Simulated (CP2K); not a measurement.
**C2H6O2Se (SMILES C[Se](C)(=O)=O), run twice**

Wanted: energy and gradient of C2H6O2Se, GFN2-xTB.

Program for the calculation: CP2K 2026.2.

5 further runs of the same task are left out: 2 that didn't finish, 3 set aside as unsound or not needed.

## Step 1: Starting point

The species is C2H6O2Se (11 atoms), meant as a singlet with charge 0. As SMILES, `C[Se](C)(=O)=O`. Geometry: a GFN2-xTB relaxation, a rough one for these elements and not checked as a minimum.

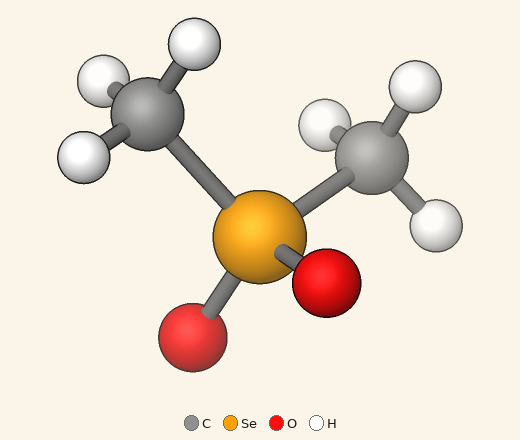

The structure, seen from a chosen angle (carbon grey, selenium orange, oxygen red, hydrogen white).

## Step 2: The input as first written

Contents of molecule.xyz:

```xyz
11

C     -1.539440     0.245240     0.258110
Se     0.140730     0.380140    -0.696840
C      1.407500    -0.600610     0.393220
O      0.003430    -0.321860    -2.101600
O      0.578240     1.892370    -0.778130
H     -1.429760     0.697920     1.238070
H     -1.826020    -0.799350     0.323990
H     -2.261570     0.802020    -0.339010
H      1.479660    -0.127570     1.367080
H      2.359570    -0.534040    -0.132780
H      1.087660    -1.634270     0.467880
```

Contents of molecule.inp:

```
&GLOBAL
 PROJECT molecule
 RUN_TYPE ENERGY_FORCE
 PRINT_LEVEL MEDIUM
&END

&FORCE_EVAL
 METHOD QUICKSTEP
 &DFT
  &QS
   METHOD XTB
   EPS_DEFAULT 1.0E-10
   &XTB
    GFN_TYPE TBLITE
    &TBLITE
     METHOD GFN2
    &END
    CHECK_ATOMIC_CHARGES F
   &END
  &END
  &POISSON
   PERIODIC NONE
   POISSON_SOLVER ANALYTIC
  &END
  &SCF
   SCF_GUESS ATOMIC
   EPS_SCF 1.0E-06
   MAX_SCF 2
   ADDED_MOS 8
   &DIAGONALIZATION
    ALGORITHM STANDARD
   &END
   &MIXING
    METHOD DIRECT_P_MIXING
    ALPHA 0.4
   &END
   &SMEAR ON
    METHOD FERMI_DIRAC
    ELECTRONIC_TEMPERATURE [K] 300
   &END
  &END
  &PRINT
   &MOMENTS
    PERIODIC F
    REFERENCE COM
    MAX_MOMENT 1
   &END
   &MO ON
    ENERGIES T
    OCCUPATION_NUMBERS T
    NDIGITS 6
    &EACH
     QS_SCF 0
    &END
    ADD_LAST NUMERIC
   &END
   &HIRSHFELD OFF
   &END
  &END
 &END
 &SUBSYS
  &CELL
   ABC 12.6 11.5 11.5
   PERIODIC NONE
  &END
  &TOPOLOGY
   COORD_FILE_NAME molecule.xyz
   COORD_FILE_FORMAT XYZ
   &CENTER_COORDINATES
   &END
  &END
 &END
 &PRINT
  &FORCES ON
  &END
 &END
&END
```

Command:

```sh
$ OMP_NUM_THREADS=1 cp2k.psmp molecule.inp > molecule.out
```

Output:

```text
CP2K| version string:                                       CP2K version 2026.2
 CP2K| Input file name                                              molecule.inp

 GLOBAL| Basis set file name                                           BASIS_SET
 GLOBAL| Potential file name                                           POTENTIAL
 GLOBAL| Coordinate file name                                       molecule.xyz
 GLOBAL| Method name                                                        CP2K
 GLOBAL| Project name                                                   molecule
 GLOBAL| Run type                                                   ENERGY_FORCE
 GLOBAL| FFT library                                                       FFTW3
 GLOBAL| Diagonalization library                                       ScaLAPACK
 GLOBAL| Global print level                                               MEDIUM
 GLOBAL| Total number of message passing processes                             1
 GLOBAL| Number of threads for this process                                    1
 GLOBAL| CPU model name                                                  UNKNOWN

[... 48 lines left out ...]
 xTB| tblite SCC mixer min weight:                                     1.000E+00
[... 1 line left out ...]
 xTB| tblite SCC mixer weight factor:                                  1.000E-02
[... 141 lines left out ...]
  Core Hamiltonian energy:                                    -18.81815155176795
[... 1 line left out ...]
  Electrostatic energy:                                         0.22565143464096
[... 1 line left out ...]
  Non-self consistent dispersion energy:                        0.00000753087907
[... 2 lines left out ...]
  Fermi energy:                                                -0.15064418605591
[... 1 line left out ...]
  Total energy:                                               -18.46070693626960
  Total energy (extrapolated to T->0):                        -18.46070693626960

 *******************************************************************************
 *   ___                                                                       *
 *  /   \                                                                      *
 * [ABORT]                                                                     *
 *  \___/     SCF run NOT converged. To continue the calculation regardless,   *
 *    |             please set the keyword IGNORE_CONVERGENCE_FAILURE.         *
 *  O/|                                                                        *
 * /| |                                                                        *
 * / \                                                            qs_scf.F:702 *
 *******************************************************************************

 ===== Routine Calling Stack =====

            4 scf_env_do_scf
            3 qs_energies
            2 qs_forces
            1 CP2K

Program received signal SIGABRT: Process abort signal.

Backtrace for this error:
#0  0x49bcc6f0f957 in ???
#1  0x49bce77c4cac in __pthread_kill_implementation
#2  0x49bce776bfb7 in raise
#3  0x49bce7755d37 in abort
#4  0x49bcc75e2d83 in ???
#5  0x49bcc75e4297 in ???
#6  0x49bcc84b99ab in ???
#7  0x49bcc84c3c7b in ???
#8  0x49bcc833555b in ???
#9  0x49bcc71c4d13 in ???
#10  0x49bcc6fba0cf in ???
#11  0x49bcc789745f in ???
#12  0x49bcc7899d0b in ???
#13  0x49bcc6fb0db3 in ???
#14  0x49bcc6faef13 in ???
#15  0x49bce7756573 in __libc_start_call_main
#16  0x49bce7756657 in __libc_start_main_impl
#17  0x49bcc6faf06f in ???
#18  0xffffffffffffffff in ???
```

Wall time 0.24 s (1 thread of Arm Neoverse V1, shared host).

## Step 3: What went wrong

No converged result was reached.

The telling line is `\___/     SCF run NOT converged. To continue the calculation regardless,`. Cause: few scf steps. Among its listed settings the sound run differs in this, and the input shows the rest: iteration cap 150 in place of 2.

## Step 4: Try two

molecule.xyz is that of step 2.

Contents of job.inp:

```
&GLOBAL
  PROJECT_NAME job
  RUN_TYPE ENERGY_FORCE
  PRINT_LEVEL MEDIUM
&END GLOBAL

&FORCE_EVAL
  METHOD QUICKSTEP
  &DFT
    &QS
      METHOD XTB
      EPS_DEFAULT 1.0E-10
      &XTB
        GFN_TYPE TBLITE
        &TBLITE
          METHOD GFN2
        &END TBLITE
        CHECK_ATOMIC_CHARGES F
      &END XTB
    &END QS
    ! cluster boundary conditions
    &POISSON
      PERIODIC NONE
      POISSON_SOLVER ANALYTIC
    &END POISSON
    &SCF
      SCF_GUESS ATOMIC
      EPS_SCF 1.0E-06
      MAX_SCF 150
      ADDED_MOS 8
      &DIAGONALIZATION
        ALGORITHM STANDARD
      &END DIAGONALIZATION
      &MIXING
        METHOD DIRECT_P_MIXING
        ALPHA 0.4
      &END MIXING
      &SMEAR ON
        METHOD FERMI_DIRAC
        ELECTRONIC_TEMPERATURE [K] 300
      &END SMEAR
    &END SCF
    &PRINT
      &MOMENTS
        PERIODIC F
        REFERENCE COM
        MAX_MOMENT 1
      &END MOMENTS
      &MO ON
        ENERGIES T
        OCCUPATION_NUMBERS T
        NDIGITS 6
        &EACH
          QS_SCF 0
        &END EACH
        ADD_LAST NUMERIC
      &END MO
      &HIRSHFELD OFF
      &END HIRSHFELD
    &END PRINT
  &END DFT
  ! atoms, cell and kinds
  &SUBSYS
    ! vacuum box
    &CELL
      ABC 12.6 11.5 11.5
      PERIODIC NONE
    &END CELL
    &TOPOLOGY
      COORD_FILE_NAME molecule.xyz
      COORD_FILE_FORMAT XYZ
      &CENTER_COORDINATES
      &END CENTER_COORDINATES
    &END TOPOLOGY
  &END SUBSYS
  ! extra output
  &PRINT
    &FORCES ON
    &END FORCES
  &END PRINT
&END FORCE_EVAL
```

Command:

```sh
$ OMP_NUM_THREADS=1 cp2k.psmp job.inp > job.out
```

Output:

```text
CP2K| version string:                                       CP2K version 2026.2
[...]
 GLOBAL| Method name                                                        CP2K
[...]
 GLOBAL| Run type                                                   ENERGY_FORCE
[...]
                             - Atoms:                                         11
[...]
                             - Spherical basis functions:                     31
[...]
 Number of electrons:                                                         32
[...]
  *** SCF run converged in    14 steps ***
[...]
  Fermi energy:                                                -0.19137002599806
[...]
 TB_DIPOLE| Moment [Debye]         -0.98533957      -2.65525176       4.86923113
 TB_DIPOLE| Derivative [a.u.]       0.00000000       0.00000000       0.00000000
[...]
 ENERGY| Total FORCE_EVAL ( QS ) energy [hartree]            -18.574418872774103
 FORCES| Atomic forces [hartree/bohr]
 FORCES|   Atom     x               y               z               |f|
 FORCES|      1 -2.47490052E-05 -1.04434705E-04  2.43503007E-05   1.10054796E-04
 FORCES|      2  1.10930780E-04  1.44683461E-04 -2.72140875E-04   3.27566173E-04
 FORCES|      3  2.65708146E-05  2.92443618E-04  6.21901361E-05   3.00161442E-04
 FORCES|      4  6.34294720E-06  7.82603030E-05  2.59961770E-04   2.71560362E-04
 FORCES|      5 -2.45832822E-05 -2.29877731E-04  7.02392030E-05   2.41622960E-04
 FORCES|      6  9.39119649E-06 -3.14554534E-05 -4.98909184E-05   5.97222225E-05
 FORCES|      7 -7.01887602E-05  1.91401057E-04  7.52990627E-06   2.04003740E-04
 FORCES|      8  8.65433168E-07 -1.13018114E-04  2.32793849E-05   1.15393989E-04
 FORCES|      9 -3.03910195E-05 -2.43556032E-05 -6.32782897E-05   7.43031051E-05
 FORCES|     10  7.91690161E-05 -1.64038240E-05 -5.24974048E-05   9.63991497E-05
 FORCES|     11 -8.33581205E-05 -1.87243008E-04 -9.74321336E-06   2.05191254E-04
 FORCES| Sum     2.16975960E-17  5.86553375E-17  1.06231484E-16
 FORCES| Total atomic force                                       1.23273527E-16
[...]
```

Run time: 0.3 s. Hardware: 1 thread of Arm Neoverse V1, shared host.

## Step 5: Results

At GFN2-xTB:

| quantity | value |
| --- | --- |
| total energy | -18.57442 Eh |
| dipole moment (from atomic charges alone) | 5.63 D |
| HOMO energy | -12.08 eV |
| LUMO energy | -4.33 eV |
| HOMO–LUMO gap | 7.75 eV |
| largest force on an atom | 0.017 eV/Å |

In words: The dipole comes from point charges on the atoms alone, without atomic dipoles, so it is partial.
